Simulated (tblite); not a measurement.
# C2H8NSbSi (SMILES [H]/N=C\[SiH](C)[SbH2]): IPEA1-xTB (ALPB cs2)

Aim: the vertical ionisation energy of C2H8NSbSi at IPEA1-xTB (ALPB cs2), from 2 runs. 

Program for the calculation: tblite 0.8.0.

3 further runs of the same task are left out: 3 set aside as unsound or not needed.

**1. Starting point**

C2H8NSbSi: 13 atoms, total charge 0, spin state singlet. As SMILES, `[H]/N=C\[SiH](C)[SbH2]`. The shape comes from a force field and isn't a relaxed structure. This is one conformer, not always the lowest.

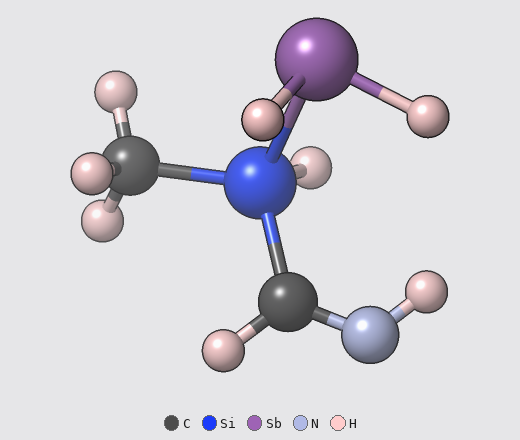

Viewed from a chosen angle; carbon dark grey, silicon blue, antimony purple, nitrogen light blue, hydrogen pink.

**2. A single-point energy at IPEA1-xTB (ALPB cs2)**

Contents of xtb_job.py:

```python
import json
import numpy as np
from tblite.interface import Calculator

symbols = ["C", "Si", "Sb", "C", "N", "H", "H", "H", "H", "H", "H", "H", "H"]
numbers = np.array([6, 14, 51, 6, 7, 1, 1, 1, 1, 1, 1, 1, 1])
positions = np.array([  # bohr
    [-2.793960, 1.289927, 2.050542],
    [-0.069353, 1.111159, -0.071054],
    [3.674950, -0.021354, 2.536012],
    [-0.474510, -1.345296, -2.473085],
    [1.045019, -1.872908, -4.201239],
    [-4.566712, 1.904088, 0.877022],
    [-2.501241, 2.868226, 3.472561],
    [-3.139402, -0.428401, 2.974240],
    [0.382292, 3.582165, -1.256857],
    [5.529150, -0.750788, -0.101289],
    [2.653175, -3.160378, 2.907344],
    [-2.338536, -2.398251, -2.400519],
    [2.637869, -0.843574, -4.286277],
])

xtb = Calculator("IPEA1-xTB", numbers, positions, charge=0, uhf=0)
xtb.set("verbosity", 0)
xtb.add("alpb-solvation", "cs2")
result = xtb.singlepoint()

print(f"Total energy: {result.get('energy') * 627.5095:.8f} kcal/mol")
eps = np.atleast_2d(result.get("orbital-energies")) * 27.211386
occ = np.atleast_2d(result.get("orbital-occupations"))
filled = occ.sum(axis=0) if eps.shape[0] == 1 else occ[0]
homo = np.nonzero(filled > 0.5)[0].max()
print("  MO   occupation   energy/eV")
for i in range(max(0, homo - 4), min(eps.shape[1], homo + 5)):
    print(f"{i + 1:4d} {filled[i]:10.4f} {eps[0, i]:12.4f}")
mu = result.get("dipole") * 2.541746
print(f"dipole: {np.linalg.norm(mu):.4f} D, components " + " ".join(f"{c:.4f}" for c in mu))
q = result.get("charges")
print("Charges:", " ".join(f"{s}{i + 1}={c:+.4f}" for i, (s, c) in enumerate(zip(symbols, q))))
out = {k: np.asarray(result.get(k)).tolist() for k in ("energy", "gradient", "charges", "dipole", "orbital-energies", "orbital-occupations")}
out.update(symbols=symbols, positions=(positions * 0.529177210903).tolist())
json.dump(out, open("results.json", "w"))
```

The run is started by

```sh
$ python xtb_job.py
```

Output:

```text
Total energy: -10962.74937937 kcal/mol
  MO   occupation   energy/eV
  11     2.0000     -13.0186
  12     2.0000     -12.3785
  13     2.0000     -12.1409
  14     2.0000     -10.9791
  15     2.0000     -10.3568
  16     0.0000      -7.1432
  17     0.0000      -6.2202
  18     0.0000      -5.9344
  19     0.0000      -5.2626
dipole: 3.3886 D, components -1.5512 2.0394 2.2175
Charges: C1=-0.1120 Si2=+0.0584 Sb3=+0.1777 C4=+0.0317 N5=-0.3045 H6=+0.0309 H7=+0.0402 H8=+0.0457 H9=-0.0618 H10=-0.0365 H11=-0.0397 H12=+0.0194 H13=+0.1505
```

It took 0.74 s on 1 thread of AMD EPYC (Zen 3), shared host.

**3. The doublet cation, same level**

Contents of script.py:

```python
import json
import numpy as np
from tblite.interface import Calculator

symbols = ["C", "Si", "Sb", "C", "N", "H", "H", "H", "H", "H", "H", "H", "H"]
numbers = np.array([6, 14, 51, 6, 7, 1, 1, 1, 1, 1, 1, 1, 1])
positions = np.array([  # bohr
    [-2.793960, 1.289927, 2.050542],
    [-0.069353, 1.111159, -0.071054],
    [3.674950, -0.021354, 2.536012],
    [-0.474510, -1.345296, -2.473085],
    [1.045019, -1.872908, -4.201239],
    [-4.566712, 1.904088, 0.877022],
    [-2.501241, 2.868226, 3.472561],
    [-3.139402, -0.428401, 2.974240],
    [0.382292, 3.582165, -1.256857],
    [5.529150, -0.750788, -0.101289],
    [2.653175, -3.160378, 2.907344],
    [-2.338536, -2.398251, -2.400519],
    [2.637869, -0.843574, -4.286277],
])

calc = Calculator("IPEA1-xTB", numbers, positions, charge=1, uhf=1)
calc.set("verbosity", 0)
calc.add("alpb-solvation", "cs2")
sp = calc.singlepoint()

print(f"total energy: {sp.get('energy') * 2625.4996:.8f} kJ/mol")
eps = np.atleast_2d(sp.get("orbital-energies")) * 27.211386
occ = np.atleast_2d(sp.get("orbital-occupations"))
filled = occ.sum(axis=0) if eps.shape[0] == 1 else occ[0]
homo = np.nonzero(filled > 0.5)[0].max()
print("  MO   occupation   energy/eV")
for i in range(max(0, homo - 4), min(eps.shape[1], homo + 5)):
    print(f"{i + 1:4d} {filled[i]:10.4f} {eps[0, i]:12.4f}")
mu = sp.get("dipole") * 2.541746
print(f"|mu|: {np.linalg.norm(mu):.4f} D, components " + " ".join(f"{c:.4f}" for c in mu))
q = sp.get("charges")
print("Charges:", " ".join(f"{s}{i + 1}={c:+.4f}" for i, (s, c) in enumerate(zip(symbols, q))))
out = {k: np.asarray(sp.get(k)).tolist() for k in ("energy", "gradient", "charges", "dipole", "orbital-energies", "orbital-occupations")}
out.update(symbols=symbols, positions=(positions * 0.529177210903).tolist())
json.dump(out, open("results.json", "w"))
```

The run is started by

```sh
$ python script.py
```

Output:

```text
total energy: -44784.00872561 kJ/mol
  MO   occupation   energy/eV
  11     2.0000     -14.6276
  12     2.0000     -13.9364
  13     2.0000     -13.4680
  14     1.9999     -12.6349
  15     1.0001     -12.1372
  16     0.0000      -9.0920
  17     0.0000      -7.9514
  18     0.0000      -7.4200
  19     0.0000      -7.0047
|mu|: 2.7284 D, components 1.9839 0.7991 1.6940
Charges: C1=-0.1115 Si2=+0.2880 Sb3=+0.3360 C4=+0.0718 N5=-0.2105 H6=+0.0717 H7=+0.0729 H8=+0.0734 H9=-0.0196 H10=+0.0464 H11=+0.0483 H12=+0.1129 H13=+0.2203
```

It took 0.42 s on 1 thread of AMD EPYC (Zen 3), shared host.

**4. Results**

At IPEA1-xTB (ALPB cs2):

| quantity | value |
| --- | --- |
| singlet C2H8NSbSi: total energy | -17.47025 Eh |
| singlet C2H8NSbSi: dipole moment | 3.39 D |
| singlet C2H8NSbSi: HOMO energy | -10.36 eV |
| singlet C2H8NSbSi: LUMO energy | -7.14 eV |
| singlet C2H8NSbSi: HOMO–LUMO gap | 3.21 eV |
| singlet C2H8NSbSi: largest force on an atom | 4.367 eV/Å |
| doublet cation: total energy | -17.05733 Eh |
| doublet cation: HOMO energy (as the program lists it) | -12.14 eV |
| doublet cation: LUMO energy (as the program lists it) | -9.09 eV |
| doublet cation: largest force on an atom | 4.104 eV/Å |
| vertical ionisation energy (to the doublet cation) | 11.236 eV |

What this shows: Removing an electron at fixed nuclei costs 11.24 eV (259 kcal/mol). The largest force (singlet C2H8NSbSi) is 4.37 eV/Å: the shape isn't a stationary point for this species at this level. The continuum is in equilibrium with both charges, so this lies below a true vertical value in solution, where the slow polarisation stays frozen. xTB total energies overstate such differences by several eV unless an empirical shift is taken off; none is applied here. Mulliken charges (doublet cation) run from -0.21 on N5 to +0.34 on Sb3.
